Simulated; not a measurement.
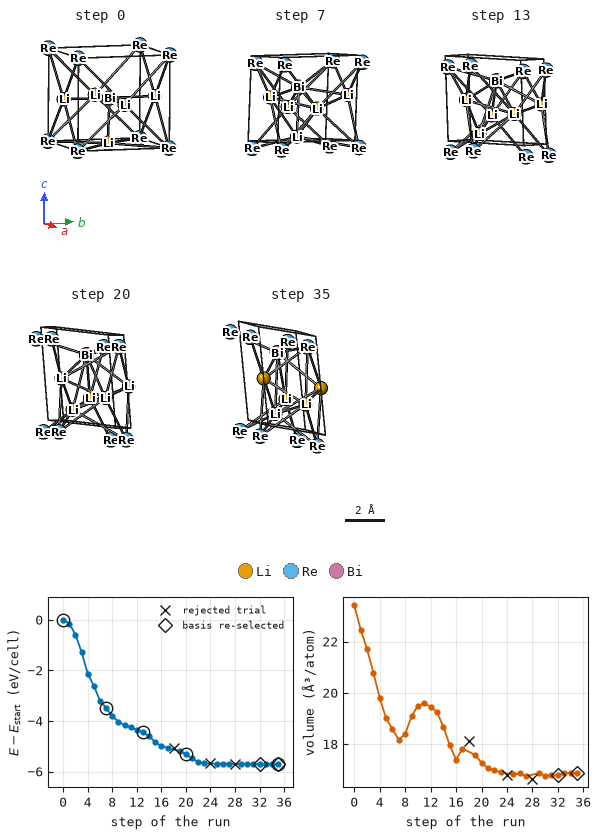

Frames of a relaxation of a crystal of Li3ReBi (built on the cubic perovskite type) (coarse preliminary run), marked on the history of the run. The picture is a ball-and-stick view of the cell of the calculation, seen from a free direction.

The calculation used DFT PBE, scalar-relativistic, plane waves, PAW.

Input
```yaml
crystal:
  lattice:
    - [4.8469632656, -0.0528744279, 0.0554579345]
    - [-0.0528744279, 4.9989996232, -0.0121196618]
    - [0.0554579345, -0.0121196618, 4.8323352333]
  atoms:
    - { symbol: Li, position: [-0.0072245024, 0.508995192, 0.4796755366] }
    - { symbol: Li, position: [0.518053526, -0.0028834331, 0.5064335381] }
    - { symbol: Li, position: [0.4955968246, 0.4895512292, 0.0148083304] }
    - { symbol: Re, position: [0.0025125947, -0.0046258429, -0.0006457156] }
    - { symbol: Bi, position: [0.4910615572, 0.5089628549, 0.4997283105] }
basis:
  ecutwfc: 420
kpoints:
  mp_grid: { grid: [6, 6, 6] }
hamiltonian:
  xc: pbe
scf:
  occupations: { method: gaussian, width: 0.1 }
output:
  forces: true
  stress: true
  eigenvalues: true
relax:
  adjacent_minimum: "off"
  f_tol: 0.015
  max_steps: 120
  cell: { stress_tol: 0.15 }
```

Launched with:
```bash
dft run input.yaml --threads 1 --pin off --max-ram 2560MiB --backend cpu --events-out ev --progress --plain --runs-dir out
```

> What happens along the run?

The energy falls by 5.714 eV per cell of the calculation in 30 accepted moves (35 points after the start). Largest force component: 0.92 eV/Å at the start, 0.0065 eV/Å at the end. The pressure goes from −0.69 to −0.02 GPa. The line search rejected the trial steps at points 18, 24, 28 of the run, counted from 0. At 2 points the geometry stayed and the basis and grid were re-selected for the new cell (energy shift of 11.3 meV per cell of the calculation at most each time). The largest move relative to the cell is that of Bi5, 1.50 Å along [−2 0 3]. Largest moves by element: Bi 1.50 Å, Li 1.30 Å, Re 0.87 Å. The volume changes by −27.9 %, with a 4.848 → 5.175 Å (+6.8 %), b 4.999 → 3.510 Å (−29.8 %), c 4.833 → 5.246 Å (+8.6 %), α 90.3° → 109.5°, β 88.7° → 81.5°, γ 91.2° → 109.8°. Near-neighbour distances that change, for instance: Li2–Re4 5.977 → 2.783 Å, Li1–Li3 5.862 → 2.861 Å, Li3–Bi5 5.487 → 2.752 Å, Li1–Bi5 5.267 → 2.830 Å. New near contacts form, among them: Li1–Bi5 (another periodic image) (5.27 → 2.83 Å), Li1–Bi5 (another periodic image) (5.51 → 3.16 Å), Li1–Li2 (3.39 → 2.58 Å), Li1–Li2 (3.41 → 2.58 Å). Near contacts open, among them: Li1–Bi5 (2.43 → 4.30 Å). Among the angles between lasting bonds that change: Li2–Bi5–Li2 173.8° → 72.0°, Bi5–Li2–Bi5 173.8° → 72.0°, Re4–Li1–Bi5 92.6° → 175.6°. The space group (tolerance 0.01 Å) goes from P1 (No. 1) to Cm (No. 8). The run took 19 min on 1 thread of Arm Neoverse V2, on a shared host, peak memory 0.57 GiB. Energy changes below include the shifts from bases selected anew. From step 0 to 7: Bi5 moves most (0.95 Å), volume −22.4 %, energy −3.484 eV per cell of the calculation. From step 7 to 13: Li3 moves most (0.69 Å), volume +5.9 %, energy −0.969 eV per cell of the calculation. From step 13 to 20: Re4 moves most (0.41 Å), volume −10.2 %, energy −0.865 eV per cell of the calculation. From step 20 to 35: Re4 moves most (0.28 Å), volume −2.3 %, energy −0.396 eV per cell of the calculation.

```json
{"step": "0", "E − E(0), meV/atom": "0.00", "largest force component, eV/Å": "0.9183", "pressure, GPa": "-0.69", "volume, Å³/atom": "23.412", "note": ""}
{"step": "1", "E − E(0), meV/atom": "-29.29", "largest force component, eV/Å": "1.0981", "pressure, GPa": "-0.26", "volume, Å³/atom": "22.471", "note": ""}
{"step": "2", "E − E(0), meV/atom": "-116.87", "largest force component, eV/Å": "1.4619", "pressure, GPa": "-0.89", "volume, Å³/atom": "21.708", "note": ""}
{"step": "3", "E − E(0), meV/atom": "-256.38", "largest force component, eV/Å": "1.9147", "pressure, GPa": "-1.67", "volume, Å³/atom": "20.790", "note": ""}
{"step": "4", "E − E(0), meV/atom": "-424.80", "largest force component, eV/Å": "1.9134", "pressure, GPa": "-1.16", "volume, Å³/atom": "19.792", "note": ""}
{"step": "5", "E − E(0), meV/atom": "-523.21", "largest force component, eV/Å": "1.6013", "pressure, GPa": "2.55", "volume, Å³/atom": "19.009", "note": ""}
{"step": "6", "E − E(0), meV/atom": "-639.02", "largest force component, eV/Å": "1.0739", "pressure, GPa": "1.55", "volume, Å³/atom": "18.580", "note": ""}
{"step": "7", "E − E(0), meV/atom": "-696.82", "largest force component, eV/Å": "0.9520", "pressure, GPa": "4.74", "volume, Å³/atom": "18.175", "note": ""}
{"step": "8", "E − E(0), meV/atom": "-762.69", "largest force component, eV/Å": "0.4721", "pressure, GPa": "3.24", "volume, Å³/atom": "18.400", "note": ""}
{"step": "9", "E − E(0), meV/atom": "-805.41", "largest force component, eV/Å": "0.4142", "pressure, GPa": "1.09", "volume, Å³/atom": "19.087", "note": ""}
{"step": "10", "E − E(0), meV/atom": "-833.69", "largest force component, eV/Å": "0.2742", "pressure, GPa": "0.21", "volume, Å³/atom": "19.502", "note": ""}
{"step": "11", "E − E(0), meV/atom": "-849.53", "largest force component, eV/Å": "0.1458", "pressure, GPa": "-0.19", "volume, Å³/atom": "19.589", "note": ""}
{"step": "13", "E − E(0), meV/atom": "-890.59", "largest force component, eV/Å": "0.2557", "pressure, GPa": "-0.43", "volume, Å³/atom": "19.243", "note": ""}
{"step": "14", "E − E(0), meV/atom": "-919.82", "largest force component, eV/Å": "0.2958", "pressure, GPa": "-0.47", "volume, Å³/atom": "18.687", "note": ""}
{"step": "15", "E − E(0), meV/atom": "-966.87", "largest force component, eV/Å": "0.4665", "pressure, GPa": "-0.46", "volume, Å³/atom": "17.962", "note": ""}
{"step": "17", "E − E(0), meV/atom": "-1012.34", "largest force component, eV/Å": "0.4176", "pressure, GPa": "-1.44", "volume, Å³/atom": "17.830", "note": ""}
{"step": "18", "E − E(0), meV/atom": "-1009.80", "largest force component, eV/Å": "0.8249", "pressure, GPa": "-2.61", "volume, Å³/atom": "18.124", "note": "rejected"}
{"step": "19", "E − E(0), meV/atom": "-1038.57", "largest force component, eV/Å": "0.2738", "pressure, GPa": "-0.63", "volume, Å³/atom": "17.580", "note": ""}
{"step": "21", "E − E(0), meV/atom": "-1095.05", "largest force component, eV/Å": "0.2777", "pressure, GPa": "0.38", "volume, Å³/atom": "17.067", "note": ""}
{"step": "22", "E − E(0), meV/atom": "-1124.98", "largest force component, eV/Å": "0.1670", "pressure, GPa": "0.01", "volume, Å³/atom": "16.977", "note": ""}
{"step": "23", "E − E(0), meV/atom": "-1134.93", "largest force component, eV/Å": "0.1187", "pressure, GPa": "-0.15", "volume, Å³/atom": "16.902", "note": ""}
{"step": "24", "E − E(0), meV/atom": "-1131.35", "largest force component, eV/Å": "0.2539", "pressure, GPa": "-0.10", "volume, Å³/atom": "16.815", "note": "rejected"}
{"step": "26", "E − E(0), meV/atom": "-1138.45", "largest force component, eV/Å": "0.0917", "pressure, GPa": "-0.05", "volume, Å³/atom": "16.858", "note": ""}
{"step": "27", "E − E(0), meV/atom": "-1139.33", "largest force component, eV/Å": "0.0779", "pressure, GPa": "0.24", "volume, Å³/atom": "16.748", "note": ""}
{"step": "28", "E − E(0), meV/atom": "-1138.81", "largest force component, eV/Å": "0.0791", "pressure, GPa": "0.44", "volume, Å³/atom": "16.650", "note": "rejected"}
{"step": "30", "E − E(0), meV/atom": "-1140.21", "largest force component, eV/Å": "0.0223", "pressure, GPa": "0.05", "volume, Å³/atom": "16.776", "note": ""}
{"step": "31", "E − E(0), meV/atom": "-1140.25", "largest force component, eV/Å": "0.0049", "pressure, GPa": "0.01", "volume, Å³/atom": "16.786", "note": ""}
{"step": "32", "E − E(0), meV/atom": "-1142.51", "largest force component, eV/Å": "0.0056", "pressure, GPa": "0.28", "volume, Å³/atom": "16.786", "note": "same geometry, new basis"}
{"step": "34", "E − E(0), meV/atom": "-1142.84", "largest force component, eV/Å": "0.0065", "pressure, GPa": "-0.02", "volume, Å³/atom": "16.885", "note": ""}
{"step": "35", "E − E(0), meV/atom": "-1142.86", "largest force component, eV/Å": "0.0065", "pressure, GPa": "-0.02", "volume, Å³/atom": "16.885", "note": "same geometry, new basis"}
```
